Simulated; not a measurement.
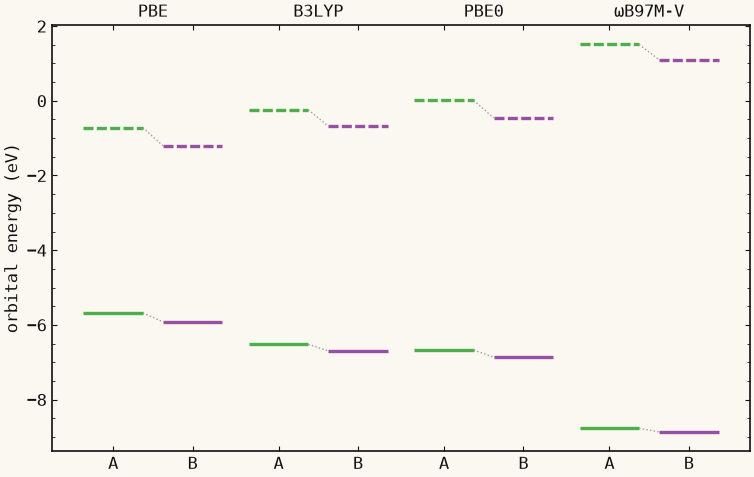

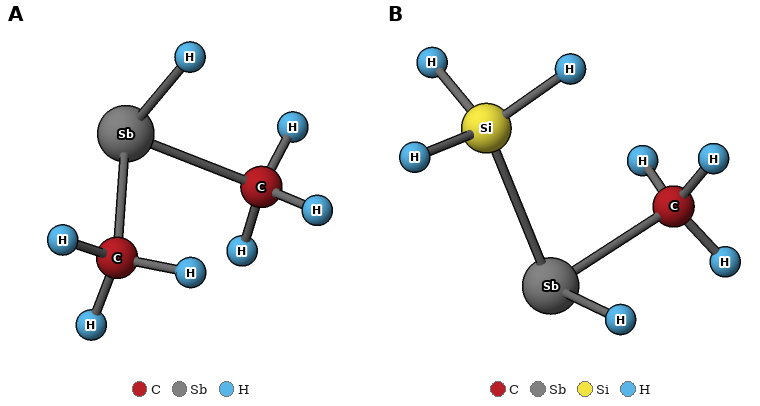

One change: A, C₂H₇Sb (SMILES [CH3][SbH][CH3]), becomes B, CH₇SbSi (SMILES [CH3][SbH][SiH3]). CH₃ on Sb is replaced by SiH₃. HOMO (solid) and LUMO (dashed) computed in def2-TZVPP at PBE0-D4/def2-TZVP geometries, both minima by their frequencies, gas phase. Empty levels above zero depend strongly on the basis.

> What does the change do to HOMO and LUMO?

PBE: the HOMO falls by 0.24 eV, the LUMO falls by 0.48 eV, and the separation goes from 4.96 to 4.72 eV. B3LYP: the HOMO falls by 0.17 eV, the LUMO falls by 0.44 eV, and the separation goes from 6.28 to 6.02 eV. PBE0: the HOMO falls by 0.19 eV, the LUMO falls by 0.47 eV, and the separation goes from 6.69 to 6.41 eV. ωB97M-V: the HOMO falls by 0.10 eV, the LUMO falls by 0.41 eV, and the separation goes from 10.28 to 9.97 eV.

> Do the functionals agree on the effect?

They agree on the direction for both levels; the HOMO shift lies between −0.24 and −0.10 eV and the LUMO shift between −0.48 and −0.41 eV, while the separations themselves differ by up to 5.3 eV between functionals.

Note: core potentials past krypton; spin-orbit coupling is left out, and with Sb it can shift these values.
